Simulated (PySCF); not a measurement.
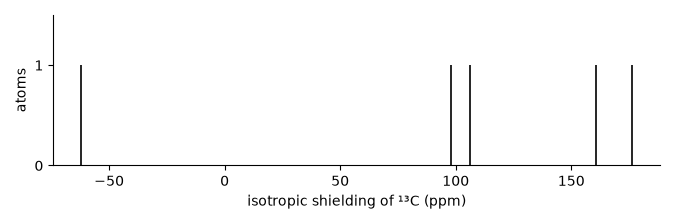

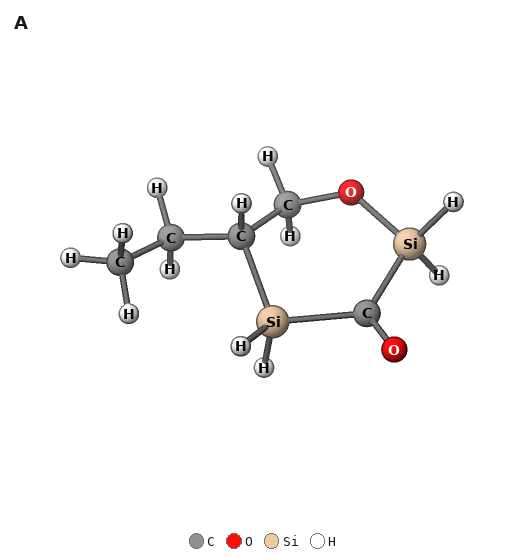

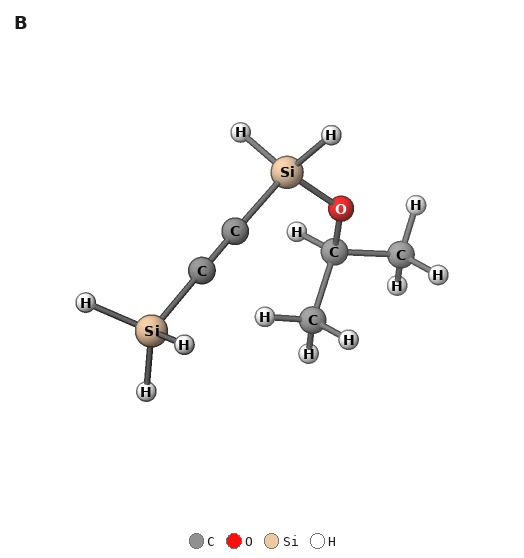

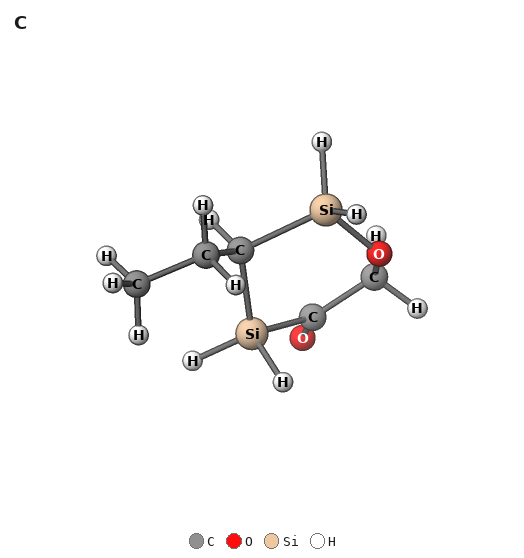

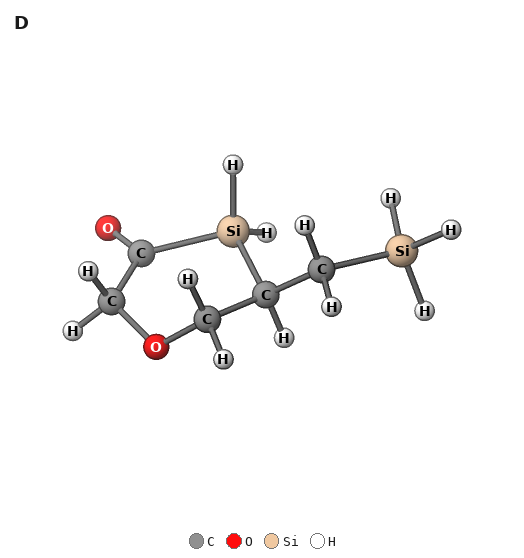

The sticks are computed shieldings of one of the molecules, for one fixed geometry (GFN2-xTB) with near-equal lines merged to their mean. Low shielding means a high chemical shift. Method: GIAO PBE0/pcSseg-1 NMR shielding, non-relativistic, gas phase (PySCF 2.14.0).

Match the spectrum to a structure.

Answer. D, `O=C1COC[C@H](C[SiH3])[SiH2]1`. Its 5 C atoms give lines at −62.3, 98.0, 106.4, 160.6, 176.4 ppm.

The geometry is semi-empirical. Around Si such bond lengths and angles can be off by a tenth of an ångström or more and by several degrees, and values that hang on the shape move with them.

Timing: 4 timed runs behind this (PBE0/pcSseg-1 NMR shielding; inputs of 20 to 21 atoms) needed 95 s to 1.9 min of wall time each, on one thread of Arm Neoverse N1. The hosts were shared, so the times are rough.
